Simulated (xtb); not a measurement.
Frequency calculation, with input and output: CH₇B₆ (charge −1) (part 2 of 2)

CH₇B₆, charge −1; GFN2-xTB (xtb 6.7.1). The geometry was optimised with GFN2-xTB.

Geometry of the input (Å):
```
B  -0.7098  -1.1705  0.2073
B  -0.8734  0.2081  1.0539
C  -0.6437  0.3242  -0.6524
B  1.0666  0.5504  -0.6902
B  0.2244  1.2717  0.4993
B  0.8177  -0.4119  0.8287
B  0.4892  -0.9590  -0.8707
H  -1.5079  -2.0652  0.1847
H  -1.8103  0.4834  1.7498
H  -1.3694  0.6897  -1.3878
H  1.7758  1.1161  -1.4742
H  0.2191  2.4494  0.7245
H  1.6131  -0.8126  1.6348
H  0.7086  -1.6740  -1.8078
```

## What the program printed, continued
```
 ---------------------------------------------------------------------------
     1   5 B    3.631 --     8 H    0.926     2 B    0.752     7 B    0.752
                             3 C    0.586     6 B    0.528
     2   5 B    3.631 --     9 H    0.926     1 B    0.752     5 B    0.752
                             3 C    0.586     6 B    0.528
     3   6 C    3.964 --    10 H    0.970     7 B    0.586     4 B    0.586
                             1 B    0.586     2 B    0.586     5 B    0.586
     4   5 B    3.631 --    11 H    0.926     5 B    0.752     7 B    0.752
Molecule has the following symmetry elements: (C5) 5*(sigma)
It seems to be the C5v point group
                             3 C    0.586     6 B    0.528
     5   5 B    3.631 --    12 H    0.926     2 B    0.752     4 B    0.752
                             3 C    0.586     6 B    0.528
     6   5 B    3.662 --    13 H    0.936     4 B    0.528     7 B    0.528
                             5 B    0.528     2 B    0.528     1 B    0.528
     7   5 B    3.631 --    14 H    0.926     1 B    0.752     4 B    0.752
                             3 C    0.586     6 B    0.528
     8   1 H    0.955 --     1 B    0.926
     9   1 H    0.955 --     2 B    0.926
    10   1 H    0.992 --     3 C    0.970
    11   1 H    0.955 --     4 B    0.926
    12   1 H    0.955 --     5 B    0.926
    13   1 H    0.954 --     6 B    0.936
    14   1 H    0.955 --     7 B    0.926
 ---------------------------------------------------------------------------

Topologies differ in total number of bonds
Writing topology from bond orders to xtbtopo.mol

molecular dipole:
                 x           y           z       tot (Debye)
 q only:        0.177      -0.089       0.179
   full:       -0.405       0.204      -0.410       1.554
molecular quadrupole (traceless):
                xx          xy          yy          xz          yz          zz
 q only:        0.815      -1.714      -1.723       3.449      -1.737       0.908
  q+dip:        0.891      -1.872      -1.883       3.767      -1.897       0.992
   full:        1.180      -2.480      -2.494       4.991      -2.514       1.314

           -------------------------------------------------
          |               Frequency Printout                |
           -------------------------------------------------
 projected vibrational frequencies (cm⁻¹)
eigval :       -0.00    -0.00    -0.00     0.00     0.00     0.00
eigval :      327.19   327.22   364.24   364.48   401.97   402.11
eigval :      579.55   579.61   649.26   746.26   770.51   770.97
eigval :      797.09   797.13   822.42   822.52   831.77   831.89
eigval :      849.59   849.67   905.37   982.11   989.58  1018.70
eigval :     1018.74  1023.08  1023.13  1110.34  1110.43  2282.61
eigval :     2293.03  2293.17  2313.60  2313.66  2374.09  2835.06
 reduced masses (amu)
   1:  9.61   2:  9.56   3:  9.84   4:  9.44   5:  8.48   6:  8.91   7:  8.78   8:  8.78
   9: 10.18  10: 10.18  11:  8.46  12:  8.46  13:  9.39  14:  9.39  15:  4.65  16: 10.10
  17:  3.36  18:  3.36  19:  3.18  20:  3.18  21:  3.00  22:  3.00  23:  3.36  24:  3.36
  25:  2.63  26:  2.63  27:  8.15  28:  9.91  29:  3.38  30:  3.15  31:  3.15  32: 10.09
  33: 10.09  34:  7.89  35:  7.88  36:  1.77  37:  1.77  38:  1.77  39:  1.90  40:  1.90
  41:  1.93  42:  1.80
 IR intensities (km·mol⁻¹)
   1:  8.64   2:  8.38   3:  6.63   4:  5.96   5:  0.44   6:  5.32   7:  0.01   8:  0.00
   9:  9.14  10:  8.66  11:  0.00  12:  0.00  13:  0.31  14:  0.15  15:153.59  16:  2.31
  17:  0.01  18:  0.03  19:  0.18  20:  0.13  21:  0.01  22:  0.02  23: 79.59  24: 77.45
  25: 12.22  26: 11.64  27:179.91  28: 96.40  29:  0.00  30:  0.14  31:  0.17  32:  0.00
  33:  0.00  34: 42.72  35: 41.77  36:637.79  37:  0.02  38:  0.04  39:******  40:******
  41: 11.61  42:335.93
 Raman intensities (Ä⁴*amu⁻¹)
   1:  0.00   2:  0.00   3:  0.00   4:  0.00   5:  0.00   6:  0.00   7:  0.00   8:  0.00
   9:  0.00  10:  0.00  11:  0.00  12:  0.00  13:  0.00  14:  0.00  15:  0.00  16:  0.00
  17:  0.00  18:  0.00  19:  0.00  20:  0.00  21:  0.00  22:  0.00  23:  0.00  24:  0.00
  25:  0.00  26:  0.00  27:  0.00  28:  0.00  29:  0.00  30:  0.00  31:  0.00  32:  0.00
  33:  0.00  34:  0.00  35:  0.00  36:  0.00  37:  0.00  38:  0.00  39:  0.00  40:  0.00
  41:  0.00  42:  0.00
 output can be read by thermo (or use thermo option).
 writing <g98.out> molden fake output.
 recommended (thermochemical) frequency scaling factor: 1.0
           -------------------------------------------------
          |             Thermodynamic Functions             |
           -------------------------------------------------

c5v symmetry found (for desy threshold:  0.30E+00) used in thermo

          ...................................................
          :                      SETUP                      :
          :.................................................:
          :  # frequencies                          36      :
          :  # imaginary freq.                       0      :
          :  linear?                             false      :
          :  only rotor calc.                    false      :
          :  symmetry                              c5v      :
          :  rotational number                       5      :
          :  scaling factor                  1.0000000      :
          :  rotor cutoff                   50.0000000 cm⁻¹ :
          :  imag. cutoff                  -20.0000000 cm⁻¹ :
          :.................................................:

    mode    ω/cm⁻¹     T·S(HO)/kcal·mol⁻¹    T·S(FR)/kcal·mol⁻¹   T·S(vib)
   ------------------------------------------------------------------------
   ------------------------------------------------------------------------

   temp. (K)  partition function   enthalpy   heat capacity  entropy
                                   cal/mol     cal/K/mol   cal/K/mol   J/K/mol
 298.15  VIB   5.04                 2332.243     22.635     11.038
         ROT  0.190E+05              888.752      2.981     22.559
         INT  0.957E+05             3220.995     25.616     33.597
         TR   0.744E+27             1481.254      4.968     39.178
         TOT                        4702.2488    30.5839    72.7752   304.4913

       T/K    H(0)-H(T)+PV         H(T)/Eh          T*S/Eh         G(T)/Eh
   ------------------------------------------------------------------------
    298.15    0.749351E-02    0.958229E-01    0.345778E-01    0.612451E-01
   ------------------------------------------------------------------------

         :::::::::::::::::::::::::::::::::::::::::::::::::::::
         ::                  THERMODYNAMIC                  ::
         :::::::::::::::::::::::::::::::::::::::::::::::::::::
         :: total free energy         -13.160900284267 Eh   ::
         ::.................................................::
         :: total energy              -13.222145381888 Eh   ::
         :: zero point energy           0.088329419302 Eh   ::
         :: G(RRHO) w/o ZPVE           -0.027084321682 Eh   ::
         :: G(RRHO) contrib.            0.061245097620 Eh   ::
         :::::::::::::::::::::::::::::::::::::::::::::::::::::

           -------------------------------------------------
          | TOTAL ENERGY              -13.222145381888 Eh   |
          | TOTAL ENTHALPY            -13.126322452129 Eh   |
          | TOTAL FREE ENERGY         -13.160900284267 Eh   |
          | GRADIENT NORM               0.000041672102 Eh/α |
          | HOMO-LUMO GAP               6.326915410949 eV   |
           -------------------------------------------------

------------------------------------------------------------------------
------------------------------------------------------------------------
 total:
 *  cpu-time:     0 d,  0 h,  0 min,  0.341 sec
 * ratio c/w:     1.000 speedup
 SCF:
 *  cpu-time:     0 d,  0 h,  0 min,  0.006 sec
 * ratio c/w:     1.000 speedup
 analytical hessian:
 *  cpu-time:     0 d,  0 h,  0 min,  0.328 sec
 * ratio c/w:     1.000 speedup
```

## File vibspectrum
```
$vibrational spectrum
#  mode     symmetry     wave number   IR intensity    selection rules
#                         cm**(-1)      (km*mol⁻¹)        IR
     1                      -0.00         0.00000          -
     2                      -0.00         0.00000          -
     3                      -0.00         0.00000          -
     4                       0.00         0.00000          -
     5                       0.00         0.00000          -
     6                       0.00         0.00000          -
     7        a            327.19         0.00689         NO
     8        a            327.22         0.00063         NO
     9        a            364.24         9.13977         YES
    10        a            364.48         8.66082         YES
    11        a            401.97         0.00297         NO
    12        a            402.11         0.00098         NO
    13        a            579.55         0.30714         YES
    14        a            579.61         0.14674         YES
    15        a            649.26       153.59498         YES
    16        a            746.26         2.31016         YES
    17        a            770.51         0.00881         NO
    18        a            770.97         0.02781         YES
    19        a            797.09         0.18369         YES
    20        a            797.13         0.13382         YES
    21        a            822.42         0.00847         NO
    22        a            822.52         0.01636         YES
    23        a            831.77        79.58714         YES
    24        a            831.89        77.44773         YES
    25        a            849.59        12.22437         YES
    26        a            849.67        11.63705         YES
    27        a            905.37       179.91088         YES
    28        a            982.11        96.40393         YES
    29        a            989.58         0.00248         NO
    30        a           1018.70         0.13543         YES
    31        a           1018.74         0.16571         YES
    32        a           1023.08         0.00302         NO
    33        a           1023.13         0.00424         NO
    34        a           1110.34        42.71517         YES
    35        a           1110.43        41.77418         YES
    36        a           2282.61       637.79265         YES
    37        a           2293.03         0.02473         YES
    38        a           2293.17         0.03526         YES
    39        a           2313.60      1491.52189         YES
    40        a           2313.66      1488.78056         YES
    41        a           2374.09        11.60829         YES
    42        a           2835.06       335.92583         YES
$end
```

## Standard error
```
normal termination of xtb
```

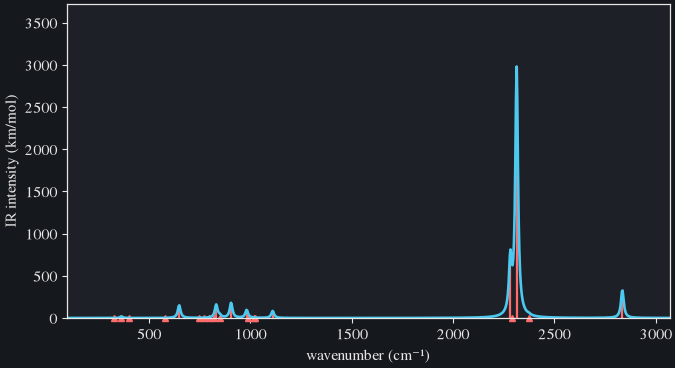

**Figure 1.** Harmonic infrared spectrum, unscaled: sticks (degenerate modes added up, dark ones marked on the axis) with a Lorentzian envelope of 16 cm⁻¹ full width, scaled to the tallest stick. 36 modes from 327 to 2835 cm⁻¹, none imaginary. The strongest line is at 2314 cm⁻¹ (2980 km/mol).

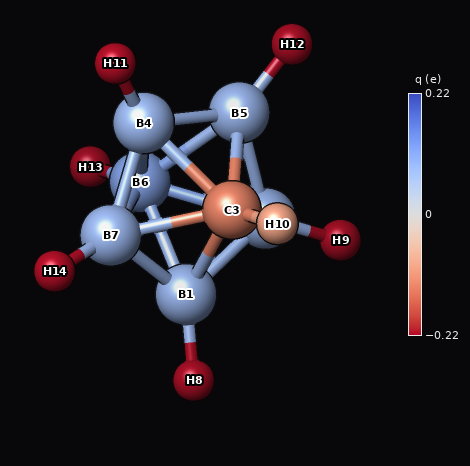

**Figure 2.** Mulliken charges, as the colour of each atom (ball-and-stick view, seen at a tilt; atoms are numbered from 1 in the order of the input). By element: B +0.08 to +0.10, C −0.13 and H −0.21 to −0.09 e.

## Key numbers

| quantity | value |
| --- | --- |
| outcome | converged |
| electrons treated | 30 |
| total energy | −13.222145 hartree |
| dispersion energy | −0.013503 hartree |
| basis functions | 35 |
| HOMO | −3.10 eV |
| LUMO | 3.22 eV |
| zero-point energy | 0.088329 hartree |
| wavenumbers, lowest and highest | 327 and 2835 cm⁻¹ |
| peak memory | 0.07 GiB |
